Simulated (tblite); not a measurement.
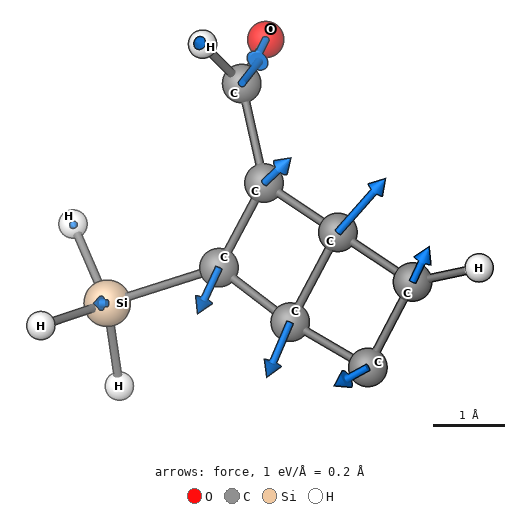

Starting geometry of C7H5OSi (multiplicity 2) with the computed forces as blue arrows. A ball-and-stick model, seen at a tilt.

Level of theory: GFN2-xTB geometry optimisation, gas phase (tblite 0.8.0). 

**What follows when this structure is relaxed?**

It isn't relaxed: the largest force vector, on a C atom, is 5.40 eV/Å. The final displacements have little in common with the starting forces (cosine between the two patterns 0.28). After 200 geometry steps the energy has fallen by 267.2 kJ/mol. The O atom moves most after the best rigid fit: 2.01 Å. By element the largest moves are O 2.01 Å, H 1.11 Å, C 0.60 Å, Si 0.34 Å. Near-neighbour distances that change, for instance: O–Si 4.337 → 2.581 Å, C–C 1.464 → 2.495 Å, C–C 1.960 → 2.444 Å, C–C 2.017 → 2.416 Å. Bonds break, among them: C–C (1.46 → 2.50 Å). Bond angles that change, for instance: C–C–C 178.7° → 133.0°, C–C–C 173.5° → 129.7°, C–C–C 92.5° → 130.4°. Among other motions, torsion angles change about C–C by about 90°, C–Si by about 40°.

Run time: the GFN2-xTB geometry optimisation behind this (14 atoms in its input) took 1.3 s of wall time on one thread of Arm Neoverse V2, with a peak memory of 0.18 GiB. The host was shared with other jobs, which can slow a run.
